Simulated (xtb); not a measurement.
## C₂H₃AlBrF: property calculation

The run: property calculation of C₂H₃AlBrF. Method and program: GFN1-xTB (xtb 6.7.1 later snapshot).

The geometry comes from this level: GFN2-xTB.

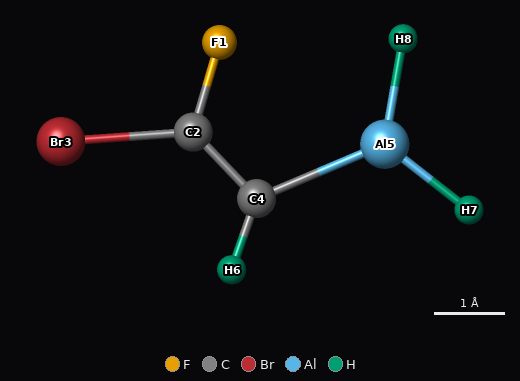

**Figure 1.** The structure as given in the input (ball-and-stick view, seen on its broad side; atoms are numbered from 1 in the order of the input). Sticks mark near contacts.

**Key numbers**

```tsv
quantity	value
outcome	converged
electrons treated	28
total energy	−16.105740 hartree
dispersion energy	−0.002705 hartree
basis functions	38
HOMO	−11.73 eV
LUMO	−7.32 eV
dipole moment	1.18 D
hardware	1 thread of Arm Neoverse V2, 128 GiB of memory available, shared host
wall time	0.92 s
peak memory	0.072 GiB
```

**The input (mol.coord)**
```
$coord
      0.658059328378     -2.846551153308      1.434566690248  f
      1.530942722604     -0.472299250328      1.679342915171  c
      4.076649476871     -0.327754099055      4.217698634814  br
      0.607112312059      1.358032782201      0.249935177243  c
     -2.048519810878      0.008560459345     -2.075694072550  al
      1.379008742184      3.239727570797      0.521356540523  h
     -3.319719677653      1.818370066160     -3.954308607563  h
     -2.883533093566     -2.778105273074     -2.072897277886  h
$end
```

Launched with:
```bash
xtb mol.coord --gfn1 --esp --parallel 1 > xtb.out
```

**Output**
```
* xtb version 6.7.1
   ID    Z sym.   atoms
    1    9 f      1
    2    6 c      2, 4
    3   35 br     3
    4   13 al     5
    5    1 h      6-8

           -------------------------------------------------
          |                Calculation Setup                |
           -------------------------------------------------

          program call               : xtb mol.coord --gfn1 --esp --parallel 1
          coordinate file            : mol.coord
          omp threads                :                     1

########################################################################
[WARNING] Please study the warnings concerning your input carefully
-1- prog_main_parseArguments: The use of '--gfn1' is discouraged, please use '--gfn 1' next time
########################################################################

           -------------------------------------------------
          |                 G F N 1 - x T B                 |
           -------------------------------------------------

      * Hamiltonian:
        H0-scaling (s, p, d)           1.850000    2.250000    2.000000
        zeta-weighting                 0.000000
      * Dispersion:
        s8                             2.400000
        a1                             0.630000
        a2                             5.000000
        s9                             0.000000
      * Repulsion:
        kExp                           1.500000
        rExp                           1.000000
      * Coulomb:
        alpha                          2.000000
        third order                    atomic
        anisotropic                    false
      * Halogen bond correction:
        rad-scale                      1.300000
        damping                        0.440000

          ...................................................
          :                      SETUP                      :
          :.................................................:
          :  # basis functions                  38          :
          :  # atomic orbitals                  36          :
          :  # shells                           18          :
          :  # electrons                        28          :
          :  # halogen bonds                     0          :
          :  max. iterations                   250          :
          :  Hamiltonian                  GFN1-xTB          :
          :  restarted?                      false          :
          :  GBSA solvation                  false          :
          :  PC potential                    false          :
          :  electronic temp.          300.0000000     K    :
          :  accuracy                    1.0000000          :
          :  -> integral cutoff          0.2500000E+02      :
          :  -> integral neglect         0.1000000E-07      :
          :  -> SCF convergence          0.1000000E-05 Eh   :
          :  -> wf. convergence          0.2000000E-04 e    :
          :  Broyden damping             0.4000000          :
          :  net charge                          0          :
          :  unpaired electrons                  0          :
          ...................................................

 iter      E             dE          RMSdq      gap      omega  full diag
   1    -16.1073932 -0.161074E+02  0.747E+00    4.33       0.0  T
   2    -16.1905003 -0.831070E-01  0.432E+00    4.12       1.0  T
   3    -16.1906738 -0.173565E-03  0.225E+00    4.62       1.0  T
   4    -16.2050306 -0.143567E-01  0.343E-01    4.35       1.0  T
   5    -16.2054687 -0.438112E-03  0.792E-02    4.43       1.0  T
   6    -16.2055469 -0.781972E-04  0.166E-02    4.41       2.1  T
   7    -16.2055479 -0.102553E-05  0.513E-03    4.41       6.9  T
   8    -16.2055480 -0.636959E-07  0.432E-04    4.41      81.9  T
   9    -16.2055480 -0.790767E-09  0.296E-04    4.41     119.4  T
  10    -16.2055480 -0.323165E-09  0.661E-05    4.41     534.8  T
  11    -16.2055480 -0.112870E-10  0.848E-06    4.41    4170.5  T

   *** convergence criteria satisfied after 11 iterations ***

         #    Occupation            Energy/Eh            Energy/eV
      -------------------------------------------------------------
         1        2.0000           -0.8798177             -23.9411
       ...           ...                  ...                  ...
         8        2.0000           -0.5336585             -14.5216
         9        2.0000           -0.5115501             -13.9200
        10        2.0000           -0.4788165             -13.0293
        11        2.0000           -0.4566852             -12.4270
        12        2.0000           -0.4528089             -12.3216
        13        2.0000           -0.4384594             -11.9311
        14        2.0000           -0.4310116             -11.7284 (HOMO)
        15                         -0.2690818              -7.3221 (LUMO)
        16                         -0.2516372              -6.8474
        17                         -0.2056028              -5.5947
        18                         -0.1321954              -3.5972
        19                         -0.1183437              -3.2203
       ...                                ...                  ...
        36                          1.1009515              29.9584
      -------------------------------------------------------------
                  HL-Gap            0.1619298 Eh            4.4063 eV
             Fermi-level           -0.3500467 Eh           -9.5253 eV

 SCC (total)                   0 d,  0 h,  0 min,  0.007 sec
 SCC setup                      ...        0 min,  0.000 sec (  0.917%)
 Dispersion                     ...        0 min,  0.000 sec (  0.446%)
 classical contributions        ...        0 min,  0.000 sec (  0.083%)
 integral evaluation            ...        0 min,  0.002 sec ( 23.205%)
 iterations                     ...        0 min,  0.003 sec ( 37.904%)
 molecular gradient             ...        0 min,  0.002 sec ( 35.999%)
 printout                       ...        0 min,  0.000 sec (  1.245%)

         :::::::::::::::::::::::::::::::::::::::::::::::::::::
         ::                     SUMMARY                     ::
         :::::::::::::::::::::::::::::::::::::::::::::::::::::
         :: total energy             -16.105740104041 Eh    ::
         :: gradient norm              0.015976381653 Eh/a0 ::
         :: HOMO-LUMO gap              4.406334061200 eV    ::
         ::.................................................::
         :: SCC energy               -16.205547989320 Eh    ::
         :: -> electrostatic           0.021279043910 Eh    ::
         :: repulsion energy           0.102513119882 Eh    ::
         :: dispersion energy         -0.002705234603 Eh    ::
         :: halogen bond corr.         0.000000000000 Eh    ::
         :: add. restraining           0.000000000000 Eh    ::
         :: total charge               0.000000000000 e     ::
         :::::::::::::::::::::::::::::::::::::::::::::::::::::

           -------------------------------------------------
          |                Property Printout                |
           -------------------------------------------------

    * Orbital Energies and Occupations

         #    Occupation            Energy/Eh            Energy/eV
      -------------------------------------------------------------
         1        2.0000           -0.8798177             -23.9411
         2        2.0000           -0.7301957             -19.8696
         3        2.0000           -0.6668918             -18.1470
         4        2.0000           -0.6235355             -16.9673
         5        2.0000           -0.5906703             -16.0730
         6        2.0000           -0.5890628             -16.0292
         7        2.0000           -0.5510448             -14.9947
         8        2.0000           -0.5336585             -14.5216
         9        2.0000           -0.5115501             -13.9200
        10        2.0000           -0.4788165             -13.0293
        11        2.0000           -0.4566852             -12.4270
        12        2.0000           -0.4528089             -12.3216
        13        2.0000           -0.4384594             -11.9311
        14        2.0000           -0.4310116             -11.7284 (HOMO)
        15                         -0.2690818              -7.3221 (LUMO)
        16                         -0.2516372              -6.8474
        17                         -0.2056028              -5.5947
        18                         -0.1321954              -3.5972
        19                         -0.1183437              -3.2203
        20                         -0.1075365              -2.9262
        21                         -0.1044057              -2.8410
        22                         -0.0962233              -2.6184
        23                         -0.0787768              -2.1436
        24                         -0.0568201              -1.5462
        25                         -0.0505020              -1.3742
       ...                                ...                  ...
        36                          1.1009515              29.9584
      -------------------------------------------------------------
                  HL-Gap            0.1619298 Eh            4.4063 eV
             Fermi-level           -0.3500467 Eh           -9.5253 eV

  Mulliken/CM5 charges         n(s)   n(p)   n(d)
     1     -0.22362 -0.24738   1.807  5.416  0.000
     2      0.31284  0.31716   1.087  2.600  0.000
     3     -0.06617 -0.04854   1.945  5.114  0.008
     4     -0.23882 -0.25986   1.112  3.126  0.000
     5      0.39724  0.19603   1.304  1.089  0.210
     6      0.06079  0.11759   0.939  0.000  0.000
     7     -0.13279 -0.04930   1.133  0.000  0.000
     8     -0.10948 -0.02569   1.109  0.000  0.000

Wiberg/Mayer (AO) data.
largest (>0.10) Wiberg bond orders for each atom

 ---------------------------------------------------------------------------
     #   Z sym  total        # sym  WBO       # sym  WBO       # sym  WBO
 ---------------------------------------------------------------------------
     1   9      1.175 --     2      0.917     5      0.120
     2   6      3.828 --     4      1.836     3      0.970     1      0.917
     3  35      1.167 --     2      0.970
     4   6      3.904 --     2      1.836     6      0.941     5      0.841
     5  13      2.844 --     8      0.863     7      0.850     4      0.841
                             1      0.120
     6   1      1.001 --     4      0.941
     7   1      0.976 --     5      0.850
     8   1      0.991 --     5      0.863
 ---------------------------------------------------------------------------

Topologies differ in total number of bonds
Writing topology from bond orders to xtbtopo.mol

 dipole moment from electron density (au)
     X       Y       Z
  -0.0135   0.4439  -0.1304  total (Debye):    1.176

 ESP plotting routine
 writing <xtb_esp.dat> and <xtb_esp_profile.dat>
 generated          258  surface points
 computing CAO density maxtrix ...
 computing primitive pair data ...
 number of prim pairs       11895
         258  points read.
 computing ESP ...
maximum/minimum/av ESP value :    0.060547   -0.023119    0.015397

           -------------------------------------------------
          | TOTAL ENERGY              -16.105740104041 Eh   |
          | GRADIENT NORM               0.015976381653 Eh/α |
          | HOMO-LUMO GAP               4.406334061200 eV   |
           -------------------------------------------------

------------------------------------------------------------------------
------------------------------------------------------------------------
 total:
 *  cpu-time:     0 d,  0 h,  0 min,  0.909 sec
 * ratio c/w:     0.999 speedup
 SCF:
 *  cpu-time:     0 d,  0 h,  0 min,  0.007 sec
 * ratio c/w:     1.000 speedup
```

**Standard error**
```
normal termination of xtb
```

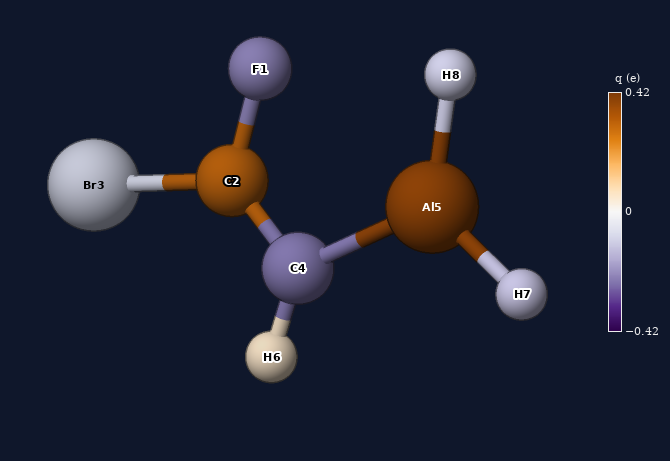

**Figure 2.** Mulliken charges, as the colour of each atom (ball-and-stick view, seen at a tilt; atoms are numbered from 1 in the order of the input). By element: F −0.22, C −0.24 to +0.31, Br −0.07, Al +0.40 and H −0.13 to +0.06 e.
